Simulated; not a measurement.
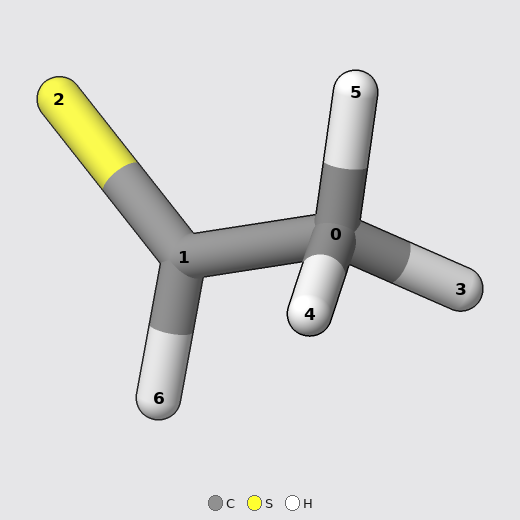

The structure as it stands in the input. Atoms are numbered from 0, in the order of the input.

Input file:

```yaml
crystal:
  periodic: [false, false, false]
  atoms:
    - {symbol: C, position_ang: [-0.553085, 0.336502, -0.143004]}
    - {symbol: C, position_ang: [0.690040, -0.437229, 0.088861]}
    - {symbol: S, position_ang: [1.378869, -0.725134, 1.513381]}
    - {symbol: H, position_ang: [-1.288809, -0.291725, -0.658555]}
    - {symbol: H, position_ang: [-0.345838, 1.175277, -0.817733]}
    - {symbol: H, position_ang: [-0.976669, 0.709802, 0.788084]}
    - {symbol: H, position_ang: [1.156593, -0.835393, -0.816734]}
basis:
  gaussian: {orbitals: "6-31G*"}
magnetization: {spin_polarized: true, initial_magnetization: 0}
hamiltonian: {xc: {name: revPBE}, dispersion: d4}
md: {timestep: 1 fs, n_steps: 20, ensemble: nvt_nose_hoover, temperature: 1000, initial_velocities: maxwell_boltzmann, seed: 621}
```

Command:

```sh
dft run in.yaml --threads 4 --pin off --events-out ev --progress --plain --max-ram 10444MiB
```

Result (its end):

```
mean field -12970.48160030 eV, -476.6564071028 hartree, gradient 2.0e-5 eV, S^2 0.000000; 2 other end points of the search recorded, 0 dependent functions left out
the calculation of the forces begins
reference -12970.48162848 eV, -476.6564081385 hartree; 16, 16 occupied and 41, 41 virtual orbitals, 720 factors
md step    20: t =    20.00 fs  T =   303.9 K  F+E_penalty+E_count = -12970.85267637 eV  E_kin = 0.196416 eV  conserved = -12970.66175778 eV  (49 SCF iters, 5 dispersion substeps)
Total energy: -12970.85270455 eV, -476.6700449325 hartree
Atom 0 at    -0.599329     0.371038    -0.106028 Å, force     3.479127    -2.542394    -3.401626 eV/Å
Atom 1 at     0.714796    -0.513499     0.000352 Å, force    -1.906637     2.032480     4.494038 eV/Å
Atom 2 at     1.379640    -0.707435     1.529851 Å, force    -0.123930    -0.150101    -1.072941 eV/Å
Atom 3 at    -1.199736    -0.163723    -0.845350 Å, force    -0.889426     0.049726     0.036217 eV/Å
Atom 4 at    -0.250622     1.264362    -0.600830 Å, force    -0.019832     1.038132    -0.280914 eV/Å
Atom 5 at    -0.989969     0.540837     0.825609 Å, force    -1.312473     0.405235     2.521310 eV/Å
Atom 6 at     1.217134    -0.949139    -0.794159 Å, force     0.773170    -0.833078    -2.296085 eV/Å
Dipole moment:    -0.276657     0.139144    -0.468151 e Å
```

Self-consistency was reached.

Timing: a run of the calculation behind this (7 atoms in its input) took 14 s (wall time) on 4 threads of Arm Neoverse V1. The host was shared with other jobs. The program was a development build.
